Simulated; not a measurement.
AlN₂H₄F: molecular dynamics (part 1 of 3)

The run: molecular dynamics of AlN₂H₄F. Method and program: RKS B3LYP-D4/6-31G.

It belongs to a series of runs on one base structure; here: dynamics from the last frame of an earlier run.

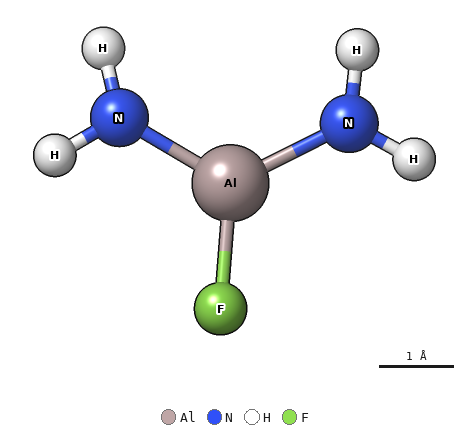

**Figure 1.** The starting structure (ball-and-stick view, seen on its broad side). Sticks mark near contacts.

### The input
```yaml
crystal:
  periodic: [false, false, false]
  atoms:
    - { symbol: Al, position_ang: [-0.084612, 0.117334, 0.062926] }
    - { symbol: "N", position_ang: [-0.050429, -0.109299, 1.865643] }
    - { symbol: H, position_ang: [-0.855068, -0.407548, 2.398042] }
    - { symbol: H, position_ang: [0.775299, 0.008947, 2.441202] }
    - { symbol: F, position_ang: [1.364618, 0.446742, -0.829058] }
    - { symbol: "N", position_ang: [-1.564935, -0.026347, -0.883138] }
    - { symbol: H, position_ang: [-2.549133, -0.01661, -0.618643] }
    - { symbol: H, position_ang: [-1.490971, 0.00285, -1.915253] }
basis:
  gaussian: { orbitals: "6-31G" }
hamiltonian:
  xc: b3lyp
  dispersion: d4
md:
  timestep: 0.5
  n_steps: 250
  ensemble: nvt_langevin
  temperature: 300.0
  initial_velocities: maxwell_boltzmann
  seed: 595398
  friction: 0.001
  temperature_schedule:
    - { n_steps: 62, end_temperature: 300.0 }
    - { n_steps: 188, end_temperature: 900.0 }
```

Hardware: 1 thread of Arm Neoverse V1, 24 GiB of memory available, shared host.

Run as:
```bash
dft run input.yaml --threads 1 --pin off --max-ram 2048MiB --backend cpu --events-out ev --progress --plain --runs-dir out
```

### Output
```
Engine: dft, aarch64-unknown-linux-gnu
Functional definition: B3LYP
  parameter a0 = 0.2
  parameter ax = 0.72
  parameter ac = 0.81
  exchange = (1 - a0 - ax)*slater_x + ax*b88_x + a0*exact_x
  correlation = (1 - ac)*vwn_rpa_c + ac*lyp_c
662 factors; integrals over basis functions are off by at most 1.7e-4 eV
mean field evaluation 1: about -12346.9425 eV, gradient 8.6e1 eV
mean field evaluation 2: about -12327.2420 eV, gradient 1.2e2 eV
mean field evaluation 4: about -12361.0752 eV, gradient 6.0e0 eV
mean field evaluation 8: about -12361.1305 eV, gradient 1.0e-1 eV
mean field -12361.13053055 eV, -454.2631683226 hartree, gradient 5.4e-5 eV, S^2 0.000000; 0 other end points of the search recorded, 0 dependent functions left out
the calculation of the forces begins
reference -12361.13077436 eV, -454.2631772824 hartree; 20, 20 occupied and 28, 28 virtual orbitals, 662 factors
md step     0: t =     0.00 fs  T =   262.5 K (target 300.0 K)  F+E_penalty+E_count = -12361.32155447 eV  E_kin = 0.271446 eV  (23 SCF iters)
these checks for a lower state are left out or cut short: starts, cluster_reference, orbital_swaps, neighbouring_geometries, increment
662 factors; integrals over basis functions are off by at most 1.7e-4 eV
mean field evaluation 16: about -12361.1312 eV, gradient 1.4e-3 eV
mean field -12361.12580469 eV, -454.2629946505 hartree, gradient 3.1e-5 eV, S^2 0.000000; 0 other end points of the search recorded, 0 dependent functions left out
the calculation of the forces begins
reference -12361.12604842 eV, -454.2630036073 hartree; 20, 20 occupied and 28, 28 virtual orbitals, 662 factors
md step     1: t =     0.50 fs  T =   256.2 K (target 300.0 K)  F+E_penalty+E_count = -12361.31667133 eV  E_kin = 0.264967 eV  (25 SCF iters)
[... from here on the SCF iterations and repeated set-up lines of each step are left out, up to the last step ...]
md step     2: t =     1.00 fs  T =   247.5 K (target 300.0 K)  F+E_penalty+E_count = -12361.30362615 eV  E_kin = 0.255895 eV  (24 SCF iters)
md step     3: t =     1.50 fs  T =   224.9 K (target 300.0 K)  F+E_penalty+E_count = -12361.28611077 eV  E_kin = 0.232587 eV  (23 SCF iters)
md step     4: t =     2.00 fs  T =   207.7 K (target 300.0 K)  F+E_penalty+E_count = -12361.26889986 eV  E_kin = 0.214823 eV  (24 SCF iters)
md step     5: t =     2.50 fs  T =   198.2 K (target 300.0 K)  F+E_penalty+E_count = -12361.25668771 eV  E_kin = 0.204910 eV  (24 SCF iters)
md step     6: t =     3.00 fs  T =   193.7 K (target 300.0 K)  F+E_penalty+E_count = -12361.25223898 eV  E_kin = 0.200337 eV  (25 SCF iters)
md step     7: t =     3.50 fs  T =   196.6 K (target 300.0 K)  F+E_penalty+E_count = -12361.25544522 eV  E_kin = 0.203320 eV  (24 SCF iters)
md step     8: t =     4.00 fs  T =   207.4 K (target 300.0 K)  F+E_penalty+E_count = -12361.26353165 eV  E_kin = 0.214429 eV  (25 SCF iters)
md step     9: t =     4.50 fs  T =   219.9 K (target 300.0 K)  F+E_penalty+E_count = -12361.27141309 eV  E_kin = 0.227346 eV  (25 SCF iters)
md step    10: t =     5.00 fs  T =   219.9 K (target 300.0 K)  F+E_penalty+E_count = -12361.27359088 eV  E_kin = 0.227389 eV  (24 SCF iters)
md step    11: t =     5.50 fs  T =   215.0 K (target 300.0 K)  F+E_penalty+E_count = -12361.26710759 eV  E_kin = 0.222326 eV  (24 SCF iters)
md step    12: t =     6.00 fs  T =   200.1 K (target 300.0 K)  F+E_penalty+E_count = -12361.25300349 eV  E_kin = 0.206915 eV  (24 SCF iters)
md step    13: t =     6.50 fs  T =   181.5 K (target 300.0 K)  F+E_penalty+E_count = -12361.23764486 eV  E_kin = 0.187680 eV  (24 SCF iters)
md step    14: t =     7.00 fs  T =   172.2 K (target 300.0 K)  F+E_penalty+E_count = -12361.22839417 eV  E_kin = 0.178030 eV  (25 SCF iters)
md step    15: t =     7.50 fs  T =   174.5 K (target 300.0 K)  F+E_penalty+E_count = -12361.22936478 eV  E_kin = 0.180463 eV  (24 SCF iters)
md step    16: t =     8.00 fs  T =   188.1 K (target 300.0 K)  F+E_penalty+E_count = -12361.23925863 eV  E_kin = 0.194561 eV  (24 SCF iters)
md step    17: t =     8.50 fs  T =   198.9 K (target 300.0 K)  F+E_penalty+E_count = -12361.25143482 eV  E_kin = 0.205634 eV  (24 SCF iters)
md step    18: t =     9.00 fs  T =   209.4 K (target 300.0 K)  F+E_penalty+E_count = -12361.25861051 eV  E_kin = 0.216564 eV  (24 SCF iters)
md step    19: t =     9.50 fs  T =   209.1 K (target 300.0 K)  F+E_penalty+E_count = -12361.25680372 eV  E_kin = 0.216272 eV  (23 SCF iters)
md step    20: t =    10.00 fs  T =   202.3 K (target 300.0 K)  F+E_penalty+E_count = -12361.24627612 eV  E_kin = 0.209159 eV  (24 SCF iters)
md step    21: t =    10.50 fs  T =   189.6 K (target 300.0 K)  F+E_penalty+E_count = -12361.22965611 eV  E_kin = 0.196075 eV  (24 SCF iters)
md step    22: t =    11.00 fs  T =   168.8 K (target 300.0 K)  F+E_penalty+E_count = -12361.21185388 eV  E_kin = 0.174562 eV  (24 SCF iters)
md step    23: t =    11.50 fs  T =   155.0 K (target 300.0 K)  F+E_penalty+E_count = -12361.19950542 eV  E_kin = 0.160290 eV  (25 SCF iters)
md step    24: t =    12.00 fs  T =   151.3 K (target 300.0 K)  F+E_penalty+E_count = -12361.19659173 eV  E_kin = 0.156499 eV  (25 SCF iters)
md step    25: t =    12.50 fs  T =   151.5 K (target 300.0 K)  F+E_penalty+E_count = -12361.20252207 eV  E_kin = 0.156663 eV  (24 SCF iters)
md step    26: t =    13.00 fs  T =   157.0 K (target 300.0 K)  F+E_penalty+E_count = -12361.21408436 eV  E_kin = 0.162303 eV  (25 SCF iters)
md step    27: t =    13.50 fs  T =   167.7 K (target 300.0 K)  F+E_penalty+E_count = -12361.22730225 eV  E_kin = 0.173457 eV  (24 SCF iters)
md step    28: t =    14.00 fs  T =   179.2 K (target 300.0 K)  F+E_penalty+E_count = -12361.23695860 eV  E_kin = 0.185297 eV  (24 SCF iters)
md step    29: t =    14.50 fs  T =   175.7 K (target 300.0 K)  F+E_penalty+E_count = -12361.23867600 eV  E_kin = 0.181658 eV  (24 SCF iters)
md step    30: t =    15.00 fs  T =   166.8 K (target 300.0 K)  F+E_penalty+E_count = -12361.23327333 eV  E_kin = 0.172491 eV  (24 SCF iters)
md step    31: t =    15.50 fs  T =   161.6 K (target 300.0 K)  F+E_penalty+E_count = -12361.22518116 eV  E_kin = 0.167131 eV  (24 SCF iters)
md step    32: t =    16.00 fs  T =   153.6 K (target 300.0 K)  F+E_penalty+E_count = -12361.22112270 eV  E_kin = 0.158800 eV  (23 SCF iters)
md step    33: t =    16.50 fs  T =   164.0 K (target 300.0 K)  F+E_penalty+E_count = -12361.22656057 eV  E_kin = 0.169541 eV  (24 SCF iters)
md step    34: t =    17.00 fs  T =   168.3 K (target 300.0 K)  F+E_penalty+E_count = -12361.24100052 eV  E_kin = 0.174085 eV  (24 SCF iters)
md step    35: t =    17.50 fs  T =   184.1 K (target 300.0 K)  F+E_penalty+E_count = -12361.25944141 eV  E_kin = 0.190417 eV  (24 SCF iters)
md step    36: t =    18.00 fs  T =   192.7 K (target 300.0 K)  F+E_penalty+E_count = -12361.27498738 eV  E_kin = 0.199279 eV  (24 SCF iters)
md step    37: t =    18.50 fs  T =   200.7 K (target 300.0 K)  F+E_penalty+E_count = -12361.28203239 eV  E_kin = 0.207588 eV  (24 SCF iters)
md step    38: t =    19.00 fs  T =   202.3 K (target 300.0 K)  F+E_penalty+E_count = -12361.27869701 eV  E_kin = 0.209164 eV  (23 SCF iters)
md step    39: t =    19.50 fs  T =   191.3 K (target 300.0 K)  F+E_penalty+E_count = -12361.26676703 eV  E_kin = 0.197793 eV  (24 SCF iters)
md step    40: t =    20.00 fs  T =   175.7 K (target 300.0 K)  F+E_penalty+E_count = -12361.25037480 eV  E_kin = 0.181735 eV  (23 SCF iters)
md step    41: t =    20.50 fs  T =   163.3 K (target 300.0 K)  F+E_penalty+E_count = -12361.23462626 eV  E_kin = 0.168855 eV  (23 SCF iters)
md step    42: t =    21.00 fs  T =   155.0 K (target 300.0 K)  F+E_penalty+E_count = -12361.22369464 eV  E_kin = 0.160320 eV  (24 SCF iters)
md step    43: t =    21.50 fs  T =   149.2 K (target 300.0 K)  F+E_penalty+E_count = -12361.21999874 eV  E_kin = 0.154303 eV  (24 SCF iters)
md step    44: t =    22.00 fs  T =   153.8 K (target 300.0 K)  F+E_penalty+E_count = -12361.22293022 eV  E_kin = 0.159051 eV  (23 SCF iters)
md step    45: t =    22.50 fs  T =   161.0 K (target 300.0 K)  F+E_penalty+E_count = -12361.22912357 eV  E_kin = 0.166445 eV  (23 SCF iters)
md step    46: t =    23.00 fs  T =   165.3 K (target 300.0 K)  F+E_penalty+E_count = -12361.23303042 eV  E_kin = 0.170909 eV  (22 SCF iters)
md step    47: t =    23.50 fs  T =   163.3 K (target 300.0 K)  F+E_penalty+E_count = -12361.22983260 eV  E_kin = 0.168914 eV  (23 SCF iters)
md step    48: t =    24.00 fs  T =   153.8 K (target 300.0 K)  F+E_penalty+E_count = -12361.21859733 eV  E_kin = 0.158990 eV  (22 SCF iters)
md step    49: t =    24.50 fs  T =   141.4 K (target 300.0 K)  F+E_penalty+E_count = -12361.20306031 eV  E_kin = 0.146169 eV  (23 SCF iters)
md step    50: t =    25.00 fs  T =   129.6 K (target 300.0 K)  F+E_penalty+E_count = -12361.19093331 eV  E_kin = 0.134054 eV  (23 SCF iters)
md step    51: t =    25.50 fs  T =   126.6 K (target 300.0 K)  F+E_penalty+E_count = -12361.18903045 eV  E_kin = 0.130905 eV  (24 SCF iters)
md step    52: t =    26.00 fs  T =   129.7 K (target 300.0 K)  F+E_penalty+E_count = -12361.19895681 eV  E_kin = 0.134133 eV  (23 SCF iters)
md step    53: t =    26.50 fs  T =   147.1 K (target 300.0 K)  F+E_penalty+E_count = -12361.21705777 eV  E_kin = 0.152114 eV  (23 SCF iters)
md step    54: t =    27.00 fs  T =   171.3 K (target 300.0 K)  F+E_penalty+E_count = -12361.23622109 eV  E_kin = 0.177154 eV  (23 SCF iters)
md step    55: t =    27.50 fs  T =   180.2 K (target 300.0 K)  F+E_penalty+E_count = -12361.24909358 eV  E_kin = 0.186327 eV  (22 SCF iters)
md step    56: t =    28.00 fs  T =   183.4 K (target 300.0 K)  F+E_penalty+E_count = -12361.25254804 eV  E_kin = 0.189617 eV  (22 SCF iters)
md step    57: t =    28.50 fs  T =   176.6 K (target 300.0 K)  F+E_penalty+E_count = -12361.24726640 eV  E_kin = 0.182574 eV  (23 SCF iters)
md step    58: t =    29.00 fs  T =   164.8 K (target 300.0 K)  F+E_penalty+E_count = -12361.23703840 eV  E_kin = 0.170436 eV  (22 SCF iters)
md step    59: t =    29.50 fs  T =   156.6 K (target 300.0 K)  F+E_penalty+E_count = -12361.22683202 eV  E_kin = 0.161961 eV  (23 SCF iters)
md step    60: t =    30.00 fs  T =   151.4 K (target 300.0 K)  F+E_penalty+E_count = -12361.22063637 eV  E_kin = 0.156517 eV  (22 SCF iters)
md step    61: t =    30.50 fs  T =   146.7 K (target 300.0 K)  F+E_penalty+E_count = -12361.22094760 eV  E_kin = 0.151742 eV  (23 SCF iters)
md step    62: t =    31.00 fs  T =   147.2 K (target 300.0 K)  F+E_penalty+E_count = -12361.22794655 eV  E_kin = 0.152202 eV  (22 SCF iters)
md step    63: t =    31.50 fs  T =   158.0 K (target 301.6 K)  F+E_penalty+E_count = -12361.23916904 eV  E_kin = 0.163382 eV  (22 SCF iters)
md step    64: t =    32.00 fs  T =   166.5 K (target 304.8 K)  F+E_penalty+E_count = -12361.24926574 eV  E_kin = 0.172141 eV  (22 SCF iters)
md step    65: t =    32.50 fs  T =   171.0 K (target 308.0 K)  F+E_penalty+E_count = -12361.25262698 eV  E_kin = 0.176825 eV  (22 SCF iters)
md step    66: t =    33.00 fs  T =   168.2 K (target 311.2 K)  F+E_penalty+E_count = -12361.24690979 eV  E_kin = 0.173971 eV  (23 SCF iters)
md step    67: t =    33.50 fs  T =   160.2 K (target 314.4 K)  F+E_penalty+E_count = -12361.23428394 eV  E_kin = 0.165658 eV  (23 SCF iters)
md step    68: t =    34.00 fs  T =   146.6 K (target 317.6 K)  F+E_penalty+E_count = -12361.22191338 eV  E_kin = 0.151575 eV  (22 SCF iters)
md step    69: t =    34.50 fs  T =   149.3 K (target 320.7 K)  F+E_penalty+E_count = -12361.21772579 eV  E_kin = 0.154341 eV  (23 SCF iters, 3 dispersion substeps)
md step    70: t =    35.00 fs  T =   157.4 K (target 323.9 K)  F+E_penalty+E_count = -12361.22575868 eV  E_kin = 0.162785 eV  (22 SCF iters, 3 dispersion substeps)
md step    71: t =    35.50 fs  T =   177.3 K (target 327.1 K)  F+E_penalty+E_count = -12361.24472156 eV  E_kin = 0.183385 eV  (22 SCF iters, 3 dispersion substeps)
md step    72: t =    36.00 fs  T =   194.9 K (target 330.3 K)  F+E_penalty+E_count = -12361.26750851 eV  E_kin = 0.201543 eV  (22 SCF iters, 3 dispersion substeps)
md step    73: t =    36.50 fs  T =   216.0 K (target 333.5 K)  F+E_penalty+E_count = -12361.28643438 eV  E_kin = 0.223335 eV  (22 SCF iters, 3 dispersion substeps)
md step    74: t =    37.00 fs  T =   228.4 K (target 336.7 K)  F+E_penalty+E_count = -12361.29628923 eV  E_kin = 0.236235 eV  (22 SCF iters, 3 dispersion substeps)
md step    75: t =    37.50 fs  T =   231.1 K (target 339.9 K)  F+E_penalty+E_count = -12361.29570760 eV  E_kin = 0.238993 eV  (23 SCF iters, 3 dispersion substeps)
md step    76: t =    38.00 fs  T =   219.3 K (target 343.1 K)  F+E_penalty+E_count = -12361.28680512 eV  E_kin = 0.226743 eV  (23 SCF iters, 3 dispersion substeps)
md step    77: t =    38.50 fs  T =   207.9 K (target 346.3 K)  F+E_penalty+E_count = -12361.27480293 eV  E_kin = 0.214995 eV  (23 SCF iters, 3 dispersion substeps)
md step    78: t =    39.00 fs  T =   203.4 K (target 349.5 K)  F+E_penalty+E_count = -12361.26553631 eV  E_kin = 0.210318 eV  (22 SCF iters, 3 dispersion substeps)
md step    79: t =    39.50 fs  T =   203.0 K (target 352.7 K)  F+E_penalty+E_count = -12361.26261989 eV  E_kin = 0.209918 eV  (22 SCF iters, 3 dispersion substeps)
md step    80: t =    40.00 fs  T =   204.6 K (target 355.9 K)  F+E_penalty+E_count = -12361.26736168 eV  E_kin = 0.211574 eV  (24 SCF iters, 3 dispersion substeps)
md step    81: t =    40.50 fs  T =   214.6 K (target 359.0 K)  F+E_penalty+E_count = -12361.27658364 eV  E_kin = 0.221919 eV  (23 SCF iters, 3 dispersion substeps)
md step    82: t =    41.00 fs  T =   227.7 K (target 362.2 K)  F+E_penalty+E_count = -12361.28430011 eV  E_kin = 0.235445 eV  (22 SCF iters, 3 dispersion substeps)
md step    83: t =    41.50 fs  T =   235.1 K (target 365.4 K)  F+E_penalty+E_count = -12361.28418039 eV  E_kin = 0.243126 eV  (23 SCF iters, 3 dispersion substeps)
md step    84: t =    42.00 fs  T =   217.7 K (target 368.6 K)  F+E_penalty+E_count = -12361.27180691 eV  E_kin = 0.225142 eV  (23 SCF iters, 3 dispersion substeps)
md step    85: t =    42.50 fs  T =   198.4 K (target 371.8 K)  F+E_penalty+E_count = -12361.24872215 eV  E_kin = 0.205137 eV  (22 SCF iters, 3 dispersion substeps)
md step    86: t =    43.00 fs  T =   179.1 K (target 375.0 K)  F+E_penalty+E_count = -12361.22208128 eV  E_kin = 0.185233 eV  (22 SCF iters, 3 dispersion substeps)
md step    87: t =    43.50 fs  T =   160.9 K (target 378.2 K)  F+E_penalty+E_count = -12361.20303866 eV  E_kin = 0.166434 eV  (22 SCF iters, 3 dispersion substeps)
md step    88: t =    44.00 fs  T =   157.0 K (target 381.4 K)  F+E_penalty+E_count = -12361.19922553 eV  E_kin = 0.162330 eV  (24 SCF iters, 3 dispersion substeps)
md step    89: t =    44.50 fs  T =   169.7 K (target 384.6 K)  F+E_penalty+E_count = -12361.21028210 eV  E_kin = 0.175462 eV  (23 SCF iters, 3 dispersion substeps)
md step    90: t =    45.00 fs  T =   190.0 K (target 387.8 K)  F+E_penalty+E_count = -12361.22971589 eV  E_kin = 0.196480 eV  (24 SCF iters, 3 dispersion substeps)
md step    91: t =    45.50 fs  T =   209.3 K (target 391.0 K)  F+E_penalty+E_count = -12361.24835445 eV  E_kin = 0.216484 eV  (25 SCF iters, 3 dispersion substeps)
md step    92: t =    46.00 fs  T =   221.9 K (target 394.1 K)  F+E_penalty+E_count = -12361.25942231 eV  E_kin = 0.229455 eV  (24 SCF iters, 3 dispersion substeps)
md step    93: t =    46.50 fs  T =   223.8 K (target 397.3 K)  F+E_penalty+E_count = -12361.26024957 eV  E_kin = 0.231378 eV  (24 SCF iters, 3 dispersion substeps)
md step    94: t =    47.00 fs  T =   219.5 K (target 400.5 K)  F+E_penalty+E_count = -12361.25372763 eV  E_kin = 0.226948 eV  (24 SCF iters, 3 dispersion substeps)
md step    95: t =    47.50 fs  T =   213.9 K (target 403.7 K)  F+E_penalty+E_count = -12361.24551866 eV  E_kin = 0.221185 eV  (24 SCF iters, 3 dispersion substeps)
md step    96: t =    48.00 fs  T =   209.8 K (target 406.9 K)  F+E_penalty+E_count = -12361.24073187 eV  E_kin = 0.216975 eV  (24 SCF iters, 3 dispersion substeps)
md step    97: t =    48.50 fs  T =   211.3 K (target 410.1 K)  F+E_penalty+E_count = -12361.24280157 eV  E_kin = 0.218537 eV  (24 SCF iters, 3 dispersion substeps)
md step    98: t =    49.00 fs  T =   225.2 K (target 413.3 K)  F+E_penalty+E_count = -12361.25219692 eV  E_kin = 0.232866 eV  (24 SCF iters, 3 dispersion substeps)
md step    99: t =    49.50 fs  T =   242.9 K (target 416.5 K)  F+E_penalty+E_count = -12361.26604210 eV  E_kin = 0.251153 eV  (23 SCF iters, 3 dispersion substeps)
md step   100: t =    50.00 fs  T =   261.8 K (target 419.7 K)  F+E_penalty+E_count = -12361.27878201 eV  E_kin = 0.270712 eV  (23 SCF iters, 3 dispersion substeps)
md step   101: t =    50.50 fs  T =   262.6 K (target 422.9 K)  F+E_penalty+E_count = -12361.28421505 eV  E_kin = 0.271583 eV  (23 SCF iters, 3 dispersion substeps)
md step   102: t =    51.00 fs  T =   256.9 K (target 426.1 K)  F+E_penalty+E_count = -12361.27807984 eV  E_kin = 0.265673 eV  (24 SCF iters, 3 dispersion substeps)
md step   103: t =    51.50 fs  T =   242.7 K (target 429.3 K)  F+E_penalty+E_count = -12361.25958441 eV  E_kin = 0.250934 eV  (23 SCF iters, 3 dispersion substeps)
md step   104: t =    52.00 fs  T =   216.7 K (target 432.4 K)  F+E_penalty+E_count = -12361.23320023 eV  E_kin = 0.224084 eV  (23 SCF iters, 3 dispersion substeps)
md step   105: t =    52.50 fs  T =   198.5 K (target 435.6 K)  F+E_penalty+E_count = -12361.20782055 eV  E_kin = 0.205232 eV  (23 SCF iters, 3 dispersion substeps)
md step   106: t =    53.00 fs  T =   187.6 K (target 438.8 K)  F+E_penalty+E_count = -12361.19208106 eV  E_kin = 0.193962 eV  (22 SCF iters, 3 dispersion substeps)
md step   107: t =    53.50 fs  T =   185.7 K (target 442.0 K)  F+E_penalty+E_count = -12361.19066249 eV  E_kin = 0.192043 eV  (24 SCF iters, 3 dispersion substeps)
md step   108: t =    54.00 fs  T =   196.3 K (target 445.2 K)  F+E_penalty+E_count = -12361.20088467 eV  E_kin = 0.202982 eV  (23 SCF iters, 3 dispersion substeps)
md step   109: t =    54.50 fs  T =   214.0 K (target 448.4 K)  F+E_penalty+E_count = -12361.21521818 eV  E_kin = 0.221243 eV  (23 SCF iters, 3 dispersion substeps)
md step   110: t =    55.00 fs  T =   223.7 K (target 451.6 K)  F+E_penalty+E_count = -12361.22582623 eV  E_kin = 0.231290 eV  (23 SCF iters, 3 dispersion substeps)
```
